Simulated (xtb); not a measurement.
## Geometry relaxation, with input and output: COS (part 1 of 2)

The run: geometry relaxation of COS, SMILES O=C=S. Method and program: GFN2-xTB (xtb 6.7.1).

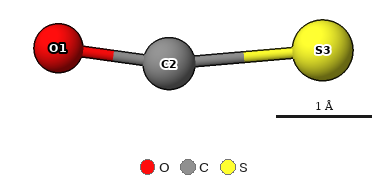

*The structure as given in the input (ball-and-stick view, seen on its broad side; atoms are numbered from 1 in the order of the input).*

Bond lengths as drawn: C–O 1.18 Å and C–S 1.63 Å.

**Input (geom.xyz)**
```
3

O      0.90488000     0.66354000     0.66314000
C      0.11401000     0.15106000    -0.04242000
S     -1.07780000    -0.72963000    -0.71319000
```

**File xtb.inp**
```
$chrg 0
$spin 0
$opt
   hessian=lindh
$end
```

Launched with:
```bash
xtb --gfn 2 -o tight --input xtb.inp -- geom.xyz > out.txt
```

**Log**
```
* xtb version 6.7.1
   ID    Z sym.   atoms
    1    8 O      1
    2    6 C      2
    3   16 S      3

           -------------------------------------------------
          |                Calculation Setup                |
           -------------------------------------------------

          program call               : xtb --gfn 2 -o tight --input xtb.inp -- geom.xyz
          coordinate file            : geom.xyz
          omp threads                :                     1

           -------------------------------------------------
          |                 G F N 2 - x T B                 |
           -------------------------------------------------

      * Hamiltonian:
        H0-scaling (s, p, d)           1.850000    2.230000    2.230000
        zeta-weighting                 0.500000
      * Dispersion:
        s8                             2.700000
        a1                             0.520000
        a2                             5.000000
        s9                             5.000000
      * Repulsion:
        kExp                           1.500000    1.000000
        rExp                           1.000000
      * Coulomb:
        alpha                          2.000000
        third order                    shell-resolved
        anisotropic                    true
        a3                             3.000000
        a5                             4.000000
        cn-shift                       1.200000
        cn-exp                         4.000000
        max-rad                        5.000000

          ...................................................
          :                      SETUP                      :
          :.................................................:
          :  # basis functions                  18          :
          :  # atomic orbitals                  17          :
          :  # shells                            7          :
          :  # electrons                        16          :
          :  max. iterations                   250          :
          :  Hamiltonian                  GFN2-xTB          :
          :  restarted?                      false          :
          :  GBSA solvation                  false          :
          :  PC potential                    false          :
          :  electronic temp.          300.0000000     K    :
          :  accuracy                    1.0000000          :
          :  -> integral cutoff          0.2500000E+02      :
          :  -> integral neglect         0.1000000E-07      :
          :  -> SCF convergence          0.1000000E-05 Eh   :
          :  -> wf. convergence          0.1000000E-03 e    :
          :  Broyden damping             0.4000000          :
          :  net charge                          0          :
          :  unpaired electrons                  0          :
          ...................................................

 iter      E             dE          RMSdq      gap      omega  full diag
   1     -9.4773760 -0.947738E+01  0.731E+00    4.59       0.0  T
   2     -9.4897680 -0.123920E-01  0.428E+00    3.53       1.0  T
   3     -9.5101858 -0.204178E-01  0.307E+00    4.12       1.0  T
   4     -9.5167804 -0.659456E-02  0.520E-01    3.79       1.0  T
   5     -9.5172531 -0.472766E-03  0.622E-02    3.85       1.0  T
   6     -9.5172342  0.189158E-04  0.102E-01    3.86       1.0  T
   7     -9.5172565 -0.222688E-04  0.203E-02    3.85       2.8  T
   8     -9.5172571 -0.580173E-06  0.297E-03    3.85      19.4  T
   9     -9.5172571 -0.567151E-08  0.265E-03    3.85      21.8  T
  10     -9.5172571 -0.144444E-07  0.245E-04    3.85     235.6  T
  11     -9.5172571 -0.612026E-10  0.120E-04    3.85     479.6  T

   *** convergence criteria satisfied after 11 iterations ***

         #    Occupation            Energy/Eh            Energy/eV
      -------------------------------------------------------------
         1        2.0000           -0.7869403             -21.4137
         2        2.0000           -0.7544478             -20.5296
         3        2.0000           -0.6476314             -17.6229
         4        2.0000           -0.6100307             -16.5998
         5        2.0000           -0.6096915             -16.5906
         6        2.0000           -0.5515097             -15.0073
         7        2.0000           -0.4417484             -12.0206
         8        2.0000           -0.4415028             -12.0139 (HOMO)
         9                         -0.3000303              -8.1642 (LUMO)
        10                         -0.2939988              -8.0001
        11                         -0.1907769              -5.1913
        12                         -0.0305733              -0.8319
        13                         -0.0305733              -0.8319
       ...                                ...                  ...
        17                          0.9412904              25.6138
      -------------------------------------------------------------
                  HL-Gap            0.1414725 Eh            3.8497 eV
             Fermi-level           -0.3707666 Eh          -10.0891 eV

 SCC (total)                   0 d,  0 h,  0 min,  0.002 sec
 SCC setup                      ...        0 min,  0.000 sec (  4.141%)
 Dispersion                     ...        0 min,  0.000 sec (  1.078%)
 classical contributions        ...        0 min,  0.000 sec (  0.690%)
 integral evaluation            ...        0 min,  0.000 sec ( 20.932%)
 iterations                     ...        0 min,  0.001 sec ( 51.143%)
 molecular gradient             ...        0 min,  0.000 sec ( 18.166%)
 printout                       ...        0 min,  0.000 sec (  3.435%)

         :::::::::::::::::::::::::::::::::::::::::::::::::::::
         ::                     SUMMARY                     ::
         :::::::::::::::::::::::::::::::::::::::::::::::::::::
         :: total energy              -9.443069286409 Eh    ::
         :: gradient norm              0.097721653379 Eh/a0 ::
         :: HOMO-LUMO gap              3.849663212365 eV    ::
         ::.................................................::
         :: SCC energy                -9.517257098916 Eh    ::
         :: -> isotropic ES            0.014038655872 Eh    ::
         :: -> anisotropic ES          0.001378187419 Eh    ::
         :: -> anisotropic XC          0.001638540838 Eh    ::
         :: -> dispersion             -0.001175093225 Eh    ::
         :: repulsion energy           0.074187812507 Eh    ::
         :: add. restraining           0.000000000000 Eh    ::
         :: total charge              -0.000000000000 e     ::
         :::::::::::::::::::::::::::::::::::::::::::::::::::::

      -----------------------------------------------------------
     |                   =====================                   |
     |                        A N C O P T                        |
     |                   =====================                   |
     |               Approximate Normal Coordinate               |
     |                Rational Function Optimizer                |
      -----------------------------------------------------------
      -----------------------------------------------------------
     |                   =====================                   |
     |                        A N C O P T                        |
     |                   =====================                   |
     |               Approximate Normal Coordinate               |
     |                Rational Function Optimizer                |
      -----------------------------------------------------------

          ...................................................
          :                      SETUP                      :
          :.................................................:
          :   optimization level             tight          :
          :   max. optcycles                   200          :
          :   ANC micro-cycles                  20          :
          :   degrees of freedom                 3          :
          :.................................................:
          :   RF solver                   davidson          :
          :   write xtbopt.log                true          :
          :   linear?                        false          :
          :   energy convergence         0.1000000E-05 Eh   :
          :   grad. convergence          0.8000000E-03 Eh/α :
          :   maxmium RF displ.          1.0000000          :
          :   Hlow (freq-cutoff)         0.1000000E-01      :
          :   Hmax (freq-cutoff)         5.0000000          :
          :   S6 in model hess.         20.0000000          :
          ...................................................

generating ANC from exact Hessian ...
Using Lindh-Hessian (2007)
 Shifting diagonal of input Hessian by    0.0000000000000000
 Lowest  eigenvalues of input Hessian
    0.000000    0.000000    0.000000    0.000000    0.000000    0.000000
    0.556232    1.019795    2.614199
 Highest eigenvalues
    0.000000    0.000000    0.000000    0.556232    1.019795    2.614199

........................................................................
.............................. CYCLE    1 ..............................
........................................................................

 iter      E             dE          RMSdq      gap      omega  full diag
   1     -9.5172571 -0.951726E+01  0.155E-05    3.85       0.0  T
   2     -9.5172571 -0.408562E-13  0.144E-05    3.85    4006.3  T
   3     -9.5172571 -0.245137E-12  0.631E-06    3.85    9149.1  T
     SCC iter.                  ...        0 min,  0.000 sec
     gradient                   ...        0 min,  0.000 sec
 * total energy  :    -9.4430693 Eh     change       -0.3096012E-10 Eh
   gradient norm :     0.0977218 Eh/α   predicted     0.0000000E+00 (-100.00%)
   displ. norm   :     0.0944648 α      lambda       -0.9145463E-02
   maximum displ.:     0.0928905 α      in ANC's #2, #1, #3, ...

........................................................................
.............................. CYCLE    2 ..............................
........................................................................

 iter      E             dE          RMSdq      gap      omega  full diag
   1     -9.5420055 -0.954201E+01  0.523E-01    4.27       0.0  T
   2     -9.5420472 -0.417862E-04  0.323E-01    4.22       1.0  T
   3     -9.5420751 -0.278746E-04  0.214E-01    4.26       1.0  T
   4     -9.5421150 -0.398832E-04  0.280E-02    4.25       2.1  T
   5     -9.5421155 -0.457133E-06  0.120E-02    4.25       4.8  T
   6     -9.5421155 -0.509425E-07  0.283E-03    4.25      20.4  T
   7     -9.5421155 -0.216764E-08  0.101E-03    4.25      57.1  T
   8     -9.5421155 -0.207290E-09  0.334E-04    4.25     172.9  T
   9     -9.5421155 -0.235367E-10  0.590E-05    4.25     978.0  T
     SCC iter.                  ...        0 min,  0.000 sec
     gradient                   ...        0 min,  0.000 sec
 * total energy  :    -9.4499405 Eh     change       -0.6871237E-02 Eh
   gradient norm :     0.0549442 Eh/α   predicted    -0.4613536E-02 ( -32.86%)
   displ. norm   :     0.1049490 α      lambda       -0.5278771E-02
   maximum displ.:     0.0920990 α      in ANC's #2, #1, #3, ...

........................................................................
.............................. CYCLE    3 ..............................
........................................................................

 iter      E             dE          RMSdq      gap      omega  full diag
   1     -9.5627144 -0.956271E+01  0.622E-01    4.64       0.0  T
   2     -9.5629995 -0.285031E-03  0.447E-01    4.68       1.0  T
   3     -9.5630755 -0.760042E-04  0.231E-01    4.67       1.0  T
   4     -9.5630723  0.322363E-05  0.498E-02    4.68       1.2  T
   5     -9.5630770 -0.475680E-05  0.151E-02    4.67       3.8  T
   6     -9.5630771 -0.627147E-07  0.260E-03    4.67      22.2  T
   7     -9.5630771 -0.336485E-08  0.107E-03    4.67      54.0  T
   8     -9.5630771 -0.454344E-09  0.236E-04    4.67     244.6  T
   9     -9.5630771 -0.117168E-10  0.425E-05    4.67    1359.7  T
     SCC iter.                  ...        0 min,  0.000 sec
     gradient                   ...        0 min,  0.000 sec
 * total energy  :    -9.4522338 Eh     change       -0.2293235E-02 Eh
   gradient norm :     0.0242781 Eh/α   predicted    -0.2668457E-02 (  16.36%)
   displ. norm   :     0.0263310 α      lambda       -0.5946367E-03
   maximum displ.:     0.0225562 α      in ANC's #1, #2, #3, ...

........................................................................
.............................. CYCLE    4 ..............................
........................................................................

 iter      E             dE          RMSdq      gap      omega  full diag
   1     -9.5591791 -0.955918E+01  0.130E-01    4.62       0.0  T
   2     -9.5591847 -0.556210E-05  0.895E-02    4.62       1.0  T
   3     -9.5591856 -0.886744E-06  0.432E-02    4.62       1.3  T
   4     -9.5591859 -0.354897E-06  0.581E-03    4.62       9.9  T
   5     -9.5591859 -0.184188E-07  0.334E-03    4.62      17.3  T
   6     -9.5591859 -0.108855E-07  0.645E-04    4.62      89.6  T
   7     -9.5591859 -0.627622E-10  0.148E-04    4.62     390.6  T
     SCC iter.                  ...        0 min,  0.000 sec
     gradient                   ...        0 min,  0.000 sec
 * total energy  :    -9.4526817 Eh     change       -0.4479882E-03 Eh
   gradient norm :     0.0122703 Eh/α   predicted    -0.2975248E-03 ( -33.59%)
   displ. norm   :     0.0645380 α      lambda       -0.7433599E-03
   maximum displ.:     0.0644508 α      in ANC's #1, #3, #2, ...

........................................................................
.............................. CYCLE    5 ..............................
........................................................................

 iter      E             dE          RMSdq      gap      omega  full diag
   1     -9.5560557 -0.955606E+01  0.235E-01    4.59       0.0  T
   2     -9.5560577 -0.200336E-05  0.135E-01    4.60       1.0  T
   3     -9.5560545  0.318221E-05  0.494E-02    4.59       1.2  T
   4     -9.5560586 -0.415195E-05  0.176E-02    4.59       3.3  T
   5     -9.5560587 -0.487518E-07  0.608E-03    4.59       9.5  T
   6     -9.5560587 -0.360086E-07  0.132E-03    4.59      43.7  T
   7     -9.5560587 -0.112570E-09  0.187E-04    4.59     309.2  T
   8     -9.5560587 -0.570566E-11  0.940E-05    4.59     614.1  T
     SCC iter.                  ...        0 min,  0.000 sec
     gradient                   ...        0 min,  0.000 sec
 * total energy  :    -9.4531534 Eh     change       -0.4716494E-03 Eh
   gradient norm :     0.0087074 Eh/α   predicted    -0.3732285E-03 ( -20.87%)
   displ. norm   :     0.0355431 α      lambda       -0.1791049E-03
   maximum displ.:     0.0339071 α      in ANC's #1, #2, #3, ...
```

Cost: the xtb run behind this (3 atoms in its input) needed 0.04 s (wall time) on one thread of Intel Xeon Platinum 8488C (Sapphire Rapids). The host was shared with other jobs.
